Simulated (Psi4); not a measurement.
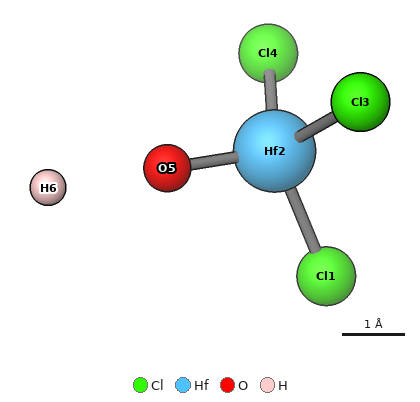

**Figure 1.** The structure as given in the input (ball-and-stick view, seen at a tilt; atoms are numbered from 1 in the order of the input). Sticks mark near contacts. Bond lengths as drawn: Cl–Hf 2.34 Å and Hf–O 1.88 Å.

## Run report: HfHCl3O, single-point calculation (part 1 of 2)

- system: HfHCl3O
- method: HF/def2-SVP, UHF, core potentials def2 (Psi4 1.11)

Log:
```
Psi4 1.11 release

   => Loading Basis Set <=

    Name: DEF2-SVP
    Role: ORBITAL
    Keyword: BASIS

    !!!  WARNING: ECP capability is in beta. Please check occupations closely.  !!!

         ---------------------------------------------------------
                                   SCF
                              UHF Reference
                        1 Threads,   1525 MiB Core
         ---------------------------------------------------------

  ==> Geometry <==

    Molecular point group: c1
    Full point group: C1

    Geometry (in Angstrom), charge = 0, multiplicity = 1:

       Center              X                  Y                   Z               Mass
    ------------   -----------------  -----------------  -----------------  -----------------
         CL           0.908373870083     0.384140376136    -2.067499336908    34.968852682000
         HF           0.008763870083     0.134680376136     0.074750663092   179.946557000000
         CL          -2.230766129917    -0.514159623864    -0.080669336908    34.968852682000
         CL           1.217603870083    -1.479899623864     1.254800663092    34.968852682000
         O            0.115673870083     1.777180376136     0.986170663092    15.994914619570
         H            0.235266870083     3.607667376136     1.999567663092     1.007825032230

  Running in c1 symmetry.

  Rotational constants: A =      0.04404  B =      0.04403  C =      0.03300 [cm^-1]
  Rotational constants: A =   1320.16478  B =   1320.07781  C =    989.33946 [MHz]
  Nuclear repulsion =  357.004763683906958

  Charge       = 0
  Multiplicity = 1
  Electrons    = 72
  Nalpha       = 36
  Nbeta        = 36

  ==> Algorithm <==

  SCF Algorithm Type is DF.
  DIIS enabled.
  MOM disabled.
  Fractional occupation disabled.
  Guess Type is SAD.
  Energy threshold   = 1.00e-06
  Density threshold  = 1.00e-06
  Integral threshold = 1.00e-12

  ==> Primary Basis <==

  Basis Set: DEF2-SVP
    Blend: DEF2-SVP
    Number of shells: 45
    Number of basis functions: 105
    Number of Cartesian functions: 114
    Spherical Harmonics?: true
    Max angular momentum: 3

  Core potential: DEF2-SVP
    Number of shells: 4
    Number of ECP primitives: 10
    Number of ECP core electrons: 60
    Max angular momentum: 3

   => Loading Basis Set <=

    Name: (DEF2-SVP AUX)
    Role: JKFIT
    Keyword: DF_BASIS_SCF

  ==> Integral Setup <==

  DFHelper Memory: AOs need 0.060 GiB; user supplied 1.118 GiB.
  SCF_SUBTYPE=INCORE selected. In-core MEM_DF algorithm will be used.
  Using in-core AOs.

  ==> MemDFJK: Density-Fitted J/K Matrices <==

    J tasked:                   Yes
    K tasked:                   Yes
    wK tasked:                   No
    Memory [MiB]:              1144
    Algorithm:                 Core
    Schwarz Cutoff:           1E-12
    Mask sparsity (%):       9.2154
    Fitting Condition:        1E-10

   => Auxiliary Basis Set <=

  Basis Set: (DEF2-SVP AUX)
    Blend: DEF2-UNIVERSAL-JKFIT
    Number of shells: 190
    Number of basis functions: 706
    Number of Cartesian functions: 919
    Spherical Harmonics?: true
    Max angular momentum: 6

  Minimum eigenvalue in the overlap matrix is 9.4244552933E-03.
  Reciprocal condition number of the overlap matrix is 2.4220238439E-03.
    Using symmetric orthogonalization.

  ==> Pre-Iterations <==

  SCF Guess: Superposition of Atomic Densities via on-the-fly atomic UHF (no occupation information).

   -------------------------
    Irrep   Nso     Nmo
   -------------------------
     A        105     105
   -------------------------
    Total     105     105
   -------------------------

  ==> Iterations <==

                           Total Energy        Delta E     RMS |[F,P]|

   @DF-UHF iter SAD: -1499.83645494455254   -1.49984e+03   0.00000e+00
  Mixing beta HOMO/LUMO orbitals (36,37)
   @DF-UHF iter   1: -1500.71447005016626   -8.78015e-01   6.76859e-03 DIIS/ADIIS
   @DF-UHF iter   2: -1500.30426327517307    4.10207e-01   1.10425e-02 DIIS/ADIIS
   @DF-UHF iter   3: -1500.23253206391837    7.17312e-02   1.27924e-02 DIIS/ADIIS
   @DF-UHF iter   4: -1500.97019645849878   -7.37664e-01   1.52055e-03 DIIS/ADIIS
   @DF-UHF iter   5: -1500.98737807468956   -1.71816e-02   3.43966e-04 DIIS/ADIIS
   @DF-UHF iter   6: -1500.99128526735558   -3.90719e-03   2.60132e-04 DIIS/ADIIS
   @DF-UHF iter   7: -1500.99322304331622   -1.93778e-03   1.25892e-04 DIIS/ADIIS
   @DF-UHF iter   8: -1500.99401320514767   -7.90162e-04   1.14401e-04 DIIS/ADIIS
   @DF-UHF iter   9: -1500.99434379561444   -3.30590e-04   1.03459e-04 DIIS/ADIIS
   @DF-UHF iter  10: -1500.99454890598918   -2.05110e-04   1.10712e-04 DIIS/ADIIS
   @DF-UHF iter  11: -1500.99445473605033    9.41699e-05   7.68310e-05 DIIS
   @DF-UHF iter  12: -1500.99498198635911   -5.27250e-04   4.24698e-05 DIIS
   @DF-UHF iter  13: -1500.99525333179076   -2.71345e-04   2.64323e-05 DIIS
   @DF-UHF iter  14: -1500.99542461715487   -1.71285e-04   2.10047e-05 DIIS
   @DF-UHF iter  15: -1500.99550036813298   -7.57510e-05   1.02725e-05 DIIS
   @DF-UHF iter  16: -1500.99553031784035   -2.99497e-05   1.16202e-05 DIIS
   @DF-UHF iter  17: -1500.99554530658156   -1.49887e-05   1.01300e-05 DIIS
   @DF-UHF iter  18: -1500.99555304137266   -7.73479e-06   4.84817e-06 DIIS
   @DF-UHF iter  19: -1500.99555727845222   -4.23708e-06   4.12875e-06 DIIS
   @DF-UHF iter  20: -1500.99555849921148   -1.22076e-06   1.06998e-06 DIIS
   @DF-UHF iter  21: -1500.99555837716298    1.22049e-07   3.50677e-06 DIIS
   @DF-UHF iter  22: -1500.99555850917636   -1.32013e-07   1.97071e-06 DIIS
   @DF-UHF iter  23: -1500.99555849298076    1.61956e-08   2.21531e-06 DIIS
   @DF-UHF iter  24: -1500.99555851612104   -2.31403e-08   8.71897e-07 DIIS
  Energy and wave function converged.

    Negative totally symmetric eigenvalue detected: -0.219279
    Wavefunction unstable!
    Lowest UHF->UHF stability eigenvalues:
       A -0.219279

    Rotating orbitals by 0.5 * pi / 2 radians along unstable eigenvector.
    Running SCF again with the rotated orbitals.
   @DF-UHF iter  25: -1500.79619029399555   -1.50080e+03   3.96830e-03 DIIS/ADIIS
   @DF-UHF iter  26: -1501.03930607479128   -2.43116e-01   1.97239e-03 DIIS/ADIIS
   @DF-UHF iter  27: -1501.06985960957491   -3.05535e-02   6.84898e-04 DIIS/ADIIS
   @DF-UHF iter  28: -1501.07515308324514   -5.29347e-03   1.45332e-04 DIIS/ADIIS
   @DF-UHF iter  29: -1501.07551900459316   -3.65921e-04   5.78316e-05 DIIS
   @DF-UHF iter  30: -1501.07557260598833   -5.36014e-05   3.00406e-05 DIIS
   @DF-UHF iter  31: -1501.07558832123141   -1.57152e-05   1.12284e-05 DIIS
   @DF-UHF iter  32: -1501.07559070517846   -2.38395e-06   5.04297e-06 DIIS
   @DF-UHF iter  33: -1501.07559135047927   -6.45301e-07   2.12217e-06 DIIS
   @DF-UHF iter  34: -1501.07559148088217   -1.30403e-07   8.07042e-07 DIIS
    Negative totally symmetric eigenvalue detected: -0.004867
    Wavefunction unstable!
    Lowest UHF->UHF stability eigenvalues:
       A -0.004867

    Rotating orbitals by 0.5 * pi / 2 radians along unstable eigenvector.
    Running SCF again with the rotated orbitals.
   @DF-UHF iter  35: -1501.03309854324243   -1.50103e+03   3.07292e-03 DIIS/ADIIS
   @DF-UHF iter  36: -1501.07573969571195   -4.26412e-02   7.16306e-04 DIIS/ADIIS
   @DF-UHF iter  37: -1501.07954743552500   -3.80774e-03   1.81009e-04 DIIS/ADIIS
   @DF-UHF iter  38: -1501.07992871529882   -3.81280e-04   8.39043e-05 DIIS
   @DF-UHF iter  39: -1501.08001202733976   -8.33120e-05   3.65382e-05 DIIS
   @DF-UHF iter  40: -1501.08002912260577   -1.70953e-05   8.52258e-06 DIIS
   @DF-UHF iter  41: -1501.08003010998777   -9.87382e-07   4.10829e-06 DIIS
   @DF-UHF iter  42: -1501.08003050382968   -3.93842e-07   2.52872e-06 DIIS
   @DF-UHF iter  43: -1501.08003077215426   -2.68325e-07   2.24790e-06 DIIS
   @DF-UHF iter  44: -1501.08003098678410   -2.14630e-07   2.19027e-06 DIIS
   @DF-UHF iter  45: -1501.08003130101861   -3.14235e-07   2.15374e-06 DIIS
   @DF-UHF iter  46: -1501.08003202307623   -7.22058e-07   2.09523e-06 DIIS
   @DF-UHF iter  47: -1501.08003432559030   -2.30251e-06   1.89303e-06 DIIS
   @DF-UHF iter  48: -1501.08003892894340   -4.60335e-06   1.54737e-06 DIIS
   @DF-UHF iter  49: -1501.08004001007475   -1.08113e-06   1.21886e-06 DIIS
   @DF-UHF iter  50: -1501.08004214396010   -2.13389e-06   1.30634e-06 DIIS
   @DF-UHF iter  51: -1501.08004218763631   -4.36762e-08   3.98921e-07 DIIS
    Wavefunction stable under totally symmetric rotations.
    Lowest totally symmetric eigenvalue: 0.000069
    Lowest UHF->UHF stability eigenvalues:
       A 0.000069

    Stability analysis over.

  ==> Post-Iterations <==

   @Spin Contamination Metric:   1.005942981E+00
   @S^2 Expected:                0.000000000E+00
   @S^2 Observed:                1.005942981E+00
   @S   Expected:                0.000000000E+00
   @S   Observed:                0.000000000E+00

    Orbital Energies [Eh]
    ---------------------

    Alpha Occupied:

       1A   -104.813037     2A   -104.808456     3A   -104.807071
       4A    -20.660318     5A    -10.577120     6A    -10.572619
       7A    -10.571257     8A     -8.051017     9A     -8.049638
      10A     -8.049309    11A     -8.046526    12A     -8.045172
      13A     -8.044936    14A     -8.044886    15A     -8.043549
      16A     -8.043510    17A     -3.014678    18A     -1.719830
      19A     -1.693339    20A     -1.689959    21A     -1.340412
      22A     -1.100928    23A     -1.089216    24A     -1.086179
      25A     -0.705429    26A     -0.635430    27A     -0.618659
      28A     -0.555957    29A     -0.534789    30A     -0.532189
      31A     -0.510319    32A     -0.509422    33A     -0.500409
      34A     -0.488134    35A     -0.485200    36A     -0.475844

    Alpha Virtual:

      37A      0.058802    38A      0.066876    39A      0.067280
      40A      0.080029    41A      0.090890    42A      0.092555
      43A      0.097012    44A      0.121656    45A      0.123868
      46A      0.176352    47A      0.249856    48A      0.268325
      49A      0.271437    50A      0.304235    51A      0.306714
      52A      0.323882    53A      0.647038    54A      0.650246
      55A      0.669254    56A      0.706438    57A      0.768790
      58A      0.772930    59A      0.778786    60A      0.812360
      61A      0.815876    62A      0.821210    63A      0.864809
      64A      0.868047    65A      0.869752    66A      1.011132
      67A      1.013293    68A      1.016736    69A      1.017701
      70A      1.028391    71A      1.029764    72A      1.065397
      73A      1.066395    74A      1.067593    75A      1.107845
      76A      1.121115    77A      1.129281    78A      1.133406
      79A      1.234142    80A      1.240394    81A      1.240502
      82A      1.254381    83A      1.264823    84A      1.325904
      85A      1.334446    86A      1.338597    87A      1.349344
      88A      1.366117    89A      1.387993    90A      1.402919
      91A      1.478466    92A      1.601076    93A      1.648742
      94A      1.653034    95A      1.758825    96A      1.760561
      97A      1.782574    98A      2.060705    99A      2.859403
     100A      2.860313   101A      3.009344   102A      3.068672
     103A      3.339456   104A     71.919116   105A    706.885751

    Beta Occupied:

       1A   -104.812814     2A   -104.808395     3A   -104.807057
       4A    -20.624628     5A    -10.576888     6A    -10.572556
       7A    -10.571243     8A     -8.050764     9A     -8.049162
      10A     -8.048896    11A     -8.046445    12A     -8.045138
      13A     -8.044853    14A     -8.044736    15A     -8.043547
      16A     -8.043473    17A     -3.015371    18A     -1.712805
      19A     -1.691920    20A     -1.691746    21A     -1.194193
      22A     -1.099307    23A     -1.088034    24A     -1.085949
      25A     -0.617938    26A     -0.576319    27A     -0.555645
      28A     -0.535237    29A     -0.531007    30A     -0.510930
      31A     -0.507102    32A     -0.499369    33A     -0.488104
      34A     -0.482857    35A     -0.475618    36A     -0.452058

    Beta Virtual:

      37A     -0.045902    38A      0.066093    39A      0.067251
      40A      0.068069    41A      0.092162    42A      0.096365
      43A      0.119736    44A      0.123567    45A      0.153604
      46A      0.185397    47A      0.251856    48A      0.271391
      49A      0.273253    50A      0.307102    51A      0.311526
      52A      0.324500    53A      0.632733    54A      0.650573
      55A      0.650866    56A      0.686557    57A      0.706467
      58A      0.769377    59A      0.779443    60A      0.782188
      61A      0.821886    62A      0.824432    63A      0.867292
      64A      0.870346    65A      0.872705    66A      1.011911
      67A      1.013375    68A      1.016584    69A      1.017456
      70A      1.028628    71A      1.030821    72A      1.067346
      73A      1.068715    74A      1.070263    75A      1.095358
      76A      1.129415    77A      1.136322    78A      1.143238
      79A      1.240592    80A      1.241013    81A      1.253529
      82A      1.271458    83A      1.293103    84A      1.324828
      85A      1.340901    86A      1.347572    87A      1.349534
      88A      1.367607    89A      1.410123    90A      1.449877
      91A      1.477524    92A      1.608000    93A      1.625132
      94A      1.625145    95A      1.660324    96A      1.661082
      97A      1.783833    98A      1.993451    99A      2.975099
     100A      2.975436   101A      3.084885   102A      3.112903
     103A      3.379093   104A     71.919080   105A    706.885748

    Final Occupation by Irrep:
              A
    DOCC [    36 ]
    SOCC [     0 ]
    NA   [    36 ]
    NB   [    36 ]

  @DF-UHF Final Energy: -1501.08004218763631

   => Energetics <=

    Nuclear Repulsion Energy =            357.0047636839069582
    One-Electron Energy =               -2799.6528484988266428
    Two-Electron Energy =                 941.5680426272831482
    Total Energy =                      -1501.0800421876363089

  UHF NO Occupations:
  HONO-2 :   34  A 1.9990438
  HONO-1 :   35  A 1.9986385
  HONO-0 :   36  A 1.0021269
  LUNO+0 :   37  A 0.9978731
  LUNO+1 :   38  A 0.0013615
  LUNO+2 :   39  A 0.0009562
  LUNO+3 :   40  A 0.0004467

Computation Completed

Properties will be evaluated at   0.000000,   0.000000,   0.000000 [a0]

Properties computed using the SCF density matrix

 Multipole Moments:

 ------------------------------------------------------------------------------------
     Multipole            Electronic (a.u.)      Nuclear  (a.u.)        Total (a.u.)
 ------------------------------------------------------------------------------------
```

Time and hardware: the Psi4 run behind this (6 atoms in its input, one SCF iteration) took 17 s of wall time on one thread of Intel Xeon 6975P-C (Granite Rapids). Command: `psi4 job.inp job.out -n 1`. The host was shared with other jobs.
